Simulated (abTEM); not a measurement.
# ZrIr along [001]: contrast against defocus

ZrIr, cubic, space group Pm3̄m (No. 221); a = 3.304 Å. Simulated picture (abTEM, multislice) for a parallel beam of 200 keV electrons through 20 Å of crystal, with a spherical aberration of 10 µm and a 35 mrad aperture. Underfocus counts as positive. On the right, the intensity at the marked columns in five pictures at separate settings of the focus.

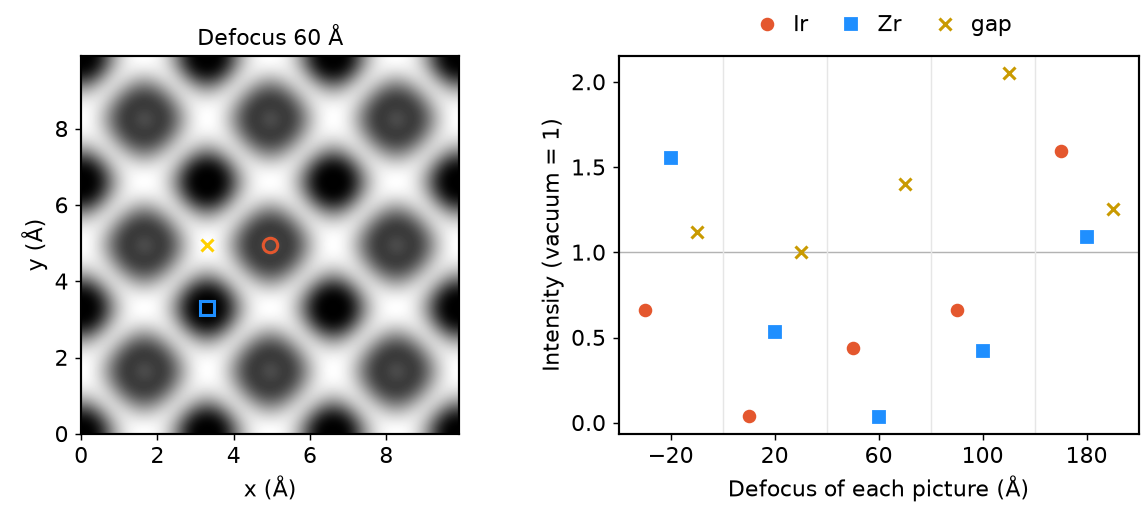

The Ir column is dark at a defocus of 20 Å (0.04 of the vacuum level) and bright at 180 Å (1.60). So a spot's brightness alone doesn't tell whether an atom sits there. In the picture shown, the darkest of these places is the Zr column (0.04) and the brightest the gap (1.40). The structure is taken as given: this run doesn't tell whether it is the form that the compound takes at room conditions.

Cost of the run (abTEM, HRTEM image, ZrIr): 8.4 s of wall time on 1 thread of Intel Xeon at 2.80GHz (Skylake/Cascade Lake), shared host.
